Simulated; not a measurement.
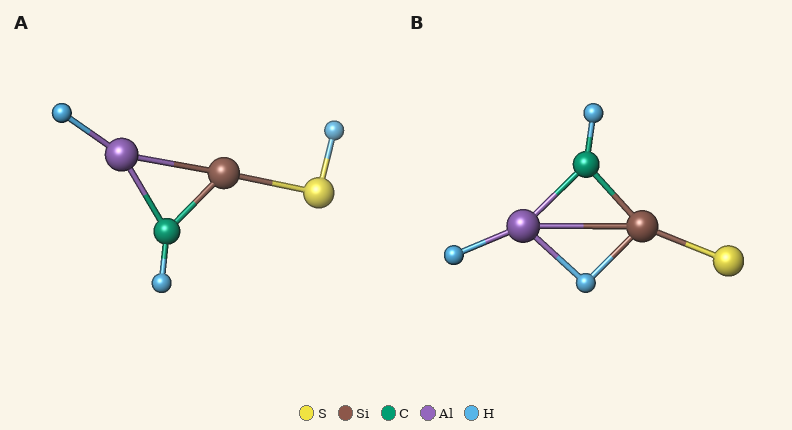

2 stationary structures of one formula. Geometries: PBE0-D4/def2-TZVP. Electronic energies: PBE0-D4/def2-TZVPP, without zero-point energy. No frequency run is at hand to confirm each as a minimum. Each is one conformer, not always the lowest.

Which structure is the most stable?

B is lowest (Cs); A lies 47.1 kJ/mol above it (Cs).

Give E(B) − E(A) in kJ/mol at these levels too: PBE0-D4/def2-TZVP; B3LYP-D4/def2-TZVPP; RHF-CCSD(T) (frozen core)/def2-TZVPP; ωB97M-V/def2-TZVPP; PBE-D4/def2-TZVPP; PBE0-D4/def2-TZVPP; r2SCAN-D4/def2-TZVPP.

| level | E(B) − E(A) (kJ/mol) |
| --- | --- |
| PBE0-D4/def2-TZVP | −48.1 |
| B3LYP-D4/def2-TZVPP | −49.5 |
| RHF-CCSD(T) (frozen core)/def2-TZVPP | −48.7 |
| ωB97M-V/def2-TZVPP | −52.6 |
| PBE-D4/def2-TZVPP | −44.1 |
| PBE0-D4/def2-TZVPP | −47.1 |
| r2SCAN-D4/def2-TZVPP | −54.3 |

Cost: 14 timed runs behind this (inputs of 7 atoms) took 2.7 to 91 s of wall time each (median 6.5 s), on 2 threads of Arm Neoverse V1. The hosts were shared, and the program was a development build.
